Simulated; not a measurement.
```xyz
6
Lattice="3.0941 0.0000 0.0000 0.0000 3.0941 0.0000 0.0000 0.0000 8.0151" Properties=species:S:1:pos:R:3 pbc="T T T"
Hf    0.0000    0.0000    7.4103
Hf    1.5470    1.5470    4.8737
Ta    1.5470    1.5470    1.7225
N     0.0000    0.0000    5.1104
N     0.0000    0.0000    1.7132
N     1.5470    1.5470    7.2225
```

Space group P4mm; a structure generated by program, which may or may not match a known phase.

Method: DFT PBE, scalar-relativistic, plane waves, PAW.

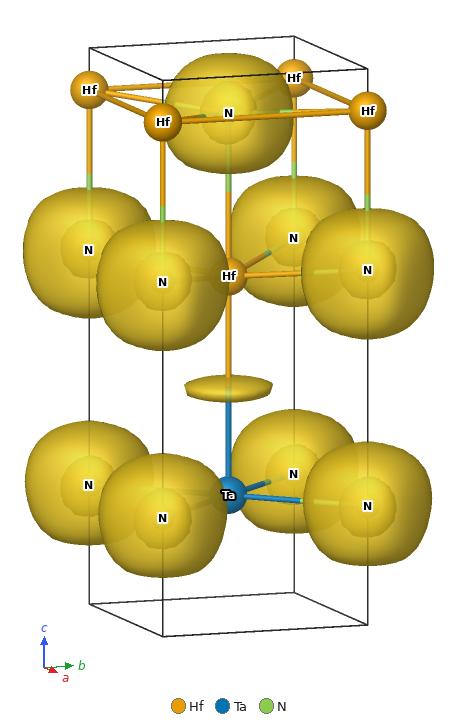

Hf2TaN3. Isosurface of the ELF at 0.65 (yellow), seen slightly off an axis. Core shells and regions of very low density are left out. Sticks mark near contacts.

Identify the bonds, lone pairs and shells in this picture.

Answer. At this value the surface marks out one lobe of the valence shell of Ta pointing towards Hf (polar bonds) and three regions wrapped around N (the valence shell of each), counted in one cell of 6 atoms. Any copies at cell faces, edges or corners count once.

Values along some short contacts:
Ta–N (2.19 Å): the ELF peaks at about 0.80 in the valence shell of N, 0.7 Å from its nucleus, and is about 0.20 at the midpoint: no shared electron pair shows on this line. Hf–N (2.20 Å): the ELF peaks at about 0.80 in the valence shell of N, 0.6 Å from its nucleus, and drops to about 0.15 between the two atoms: no localised pair shows between them.

The PBE cell relaxation behind this (6 atoms in its input) took 3.8 min of wall time on one thread of Intel Xeon 6975P-C (Granite Rapids), with a peak memory of 0.61 GiB. Launch command: `dft run input.yaml --threads 1 --pin off --max-ram 2560MiB --backend cpu --events-out ev --progress --plain --runs-dir out`. The host was shared with other jobs. The program was a development build.
